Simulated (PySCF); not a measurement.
**EPR calculation of C₃H₁₃Si₃**

System: C₃H₁₃Si₃, multiplicity 2, SMILES [SiH3][CH]C[SiH2]C[SiH3].
Method: UKS B3LYP, pcH-1 on C H Si, non-relativistic, mean-field spin-orbit, GIAO (PySCF 2.14.0).

It belongs to a series of runs on one base structure; here: H added to sp2 C.

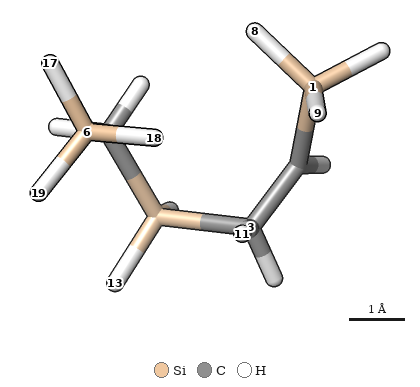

**Figure 1.** The input geometry (stick view, seen at a tilt; atoms are numbered from 1 in the order of the input).

## Input
```
{"job": {"kind": "epr", "basis": "pcH-1"}, "charge": 0, "multiplicity": 2}
Si    -2.342849     0.581517     0.706470
C     -1.729673     0.060567    -0.953396
C     -0.475489     0.502667    -1.556664
Si     0.902837    -0.835754    -1.324396
C      1.258418    -1.116946     0.515259
Si     1.881649     0.389510     1.494902
H     -3.791696     0.360910     0.753710
H     -1.744875    -0.156482     1.837216
H     -2.035537     2.002522     0.919730
H     -2.280207    -0.677704    -1.521047
H     -0.122728     1.433747    -1.115313
H     -0.574307     0.642635    -2.635271
H      2.102009    -0.359583    -2.027827
H      0.433838    -2.075340    -1.960888
H      0.351835    -1.486932     0.993933
H      1.994838    -1.916116     0.602554
H      2.091277    -0.000392     2.893307
H      0.910912     1.481972     1.437168
H      3.159943     0.837675     0.933091
```

The first line tells a small driver script what to run in PySCF; the rest is the geometry in Å.

Launched with:
```bash
OMP_NUM_THREADS=1 python <driver script> task.json out
```

## The program's output
```
UKS, coarse grid
  cycle   1  E = -990.56070316  |g| = 3.79e-01
  cycle   2  E = -990.51933685  |g| = 4.51e-01
  cycle   3  E = -990.62339656  |g| = 5.57e-02
  cycle   4  E = -990.62509191  |g| = 1.47e-02
  cycle   5  E = -990.62519515  |g| = 5.56e-03
  cycle   6  E = -990.62521413  |g| = 1.92e-03
  cycle   7  E = -990.62521573  |g| = 7.88e-04
UKS, final grid
  cycle   1  E = -990.62519409  |g| = 8.52e-04
  cycle   2  E = -990.62519387  |g| = 1.08e-03
  cycle   3  E = -990.62519449  |g| = 9.52e-05
  cycle   4  E = -990.62519449  |g| = 3.41e-05
  cycle   5  E = -990.62519449  |g| = 1.47e-05
E = -990.62519449 Eh   <S^2> = 0.7537 (exact 0.7500)
g shifts (ppm)      1          2          3
  rmc          -134       -134       -134
  gc              2         23         23
  oz_so        -168        434        777
  total        -300        323        666
hyperfine (MHz)  atom isotope    a_iso     a_fc   dipolar eigenvalues
    0  29Si      46.63      46.70     -1.93     -0.59      2.52
    1   13C      75.48      75.59    -70.17    -69.12    139.29
    2   13C     -25.08     -25.09     -5.29     -0.91      6.20
    3  29Si    -130.47    -130.61    -21.84     10.20     11.64
    4   13C      -1.68      -1.68     -0.68      0.07      0.61
    5  29Si      -0.34      -0.34     -0.34      0.10      0.24
    6    1H      14.09      14.09     -3.32     -2.53      5.85
    7    1H      85.06      85.06     -3.14     -1.47      4.60
    8    1H      26.18      26.18     -3.02     -2.43      5.45
    9    1H     -52.93     -52.94    -33.38     -0.29     33.68
   10    1H      22.37      22.37     -3.77     -3.67      7.44
   11    1H      76.02      76.01     -4.76     -3.50      8.25
   12    1H      26.59      26.59     -2.15     -1.05      3.21
   13    1H      -3.07      -3.07     -2.85     -1.59      4.44
   14    1H      -0.24      -0.24     -2.63     -1.84      4.47
   15    1H       0.83       0.83     -1.17     -0.59      1.76
   16    1H       0.15       0.15     -0.54     -0.44      0.98
   17    1H       0.02       0.02     -1.24     -1.03      2.27
   18    1H       0.35       0.35     -0.61     -0.48      1.09
```

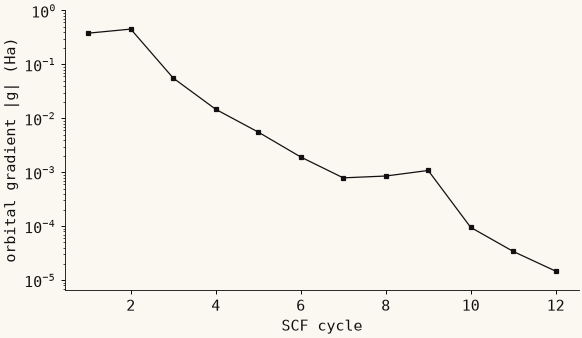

**Figure 2.** Convergence of the self-consistent field: orbital gradient |g| against the SCF cycle. All cycles printed in the log are drawn one after another.

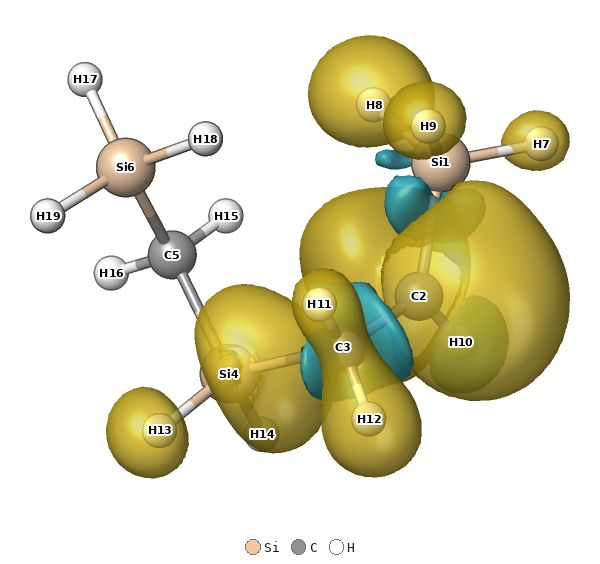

**Figure 3.** Isosurfaces of the spin density at +0.004 (yellow) and −0.004 e/Å³ (cyan), seen face on. The unpaired spin (1 electron) lies mostly on C2 (about 0.6), Si1 (about 0.1), C3 (about 0.1) and Si4 (about 0.1), in electrons by Hirshfeld's partition.

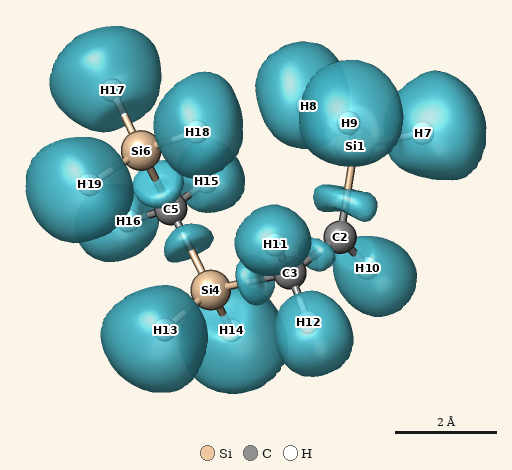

**Figure 4.** Isosurface of the ELF at 0.85 (cyan), seen at a tilt. Only the valence region is drawn (cores and ρ < 0.01 e/Å³ removed). The ELF exceeds this value in one region between bonded C–C atoms (shared pairs), four regions between bonded C–Si atoms (shared pairs) and 13 regions around hydrogen nuclei. Values along some short contacts: C–Si (1.84 Å): the ELF peaks at about 0.95 between the atoms (localised, shared-pair bonding).

## Results in brief

| quantity | value |
| --- | --- |
| outcome | converged |
| total energy | −990.625194 hartree |
| ⟨S²⟩ | 0.754 |
| isotropic g | 2.0025 |
| hardware | 1 CPU thread, shared host |
| wall time | 2.3 min |
| peak memory | 1.1 GiB |

Hardware used: one thread of Arm Neoverse V1. The machine was shared with other jobs.
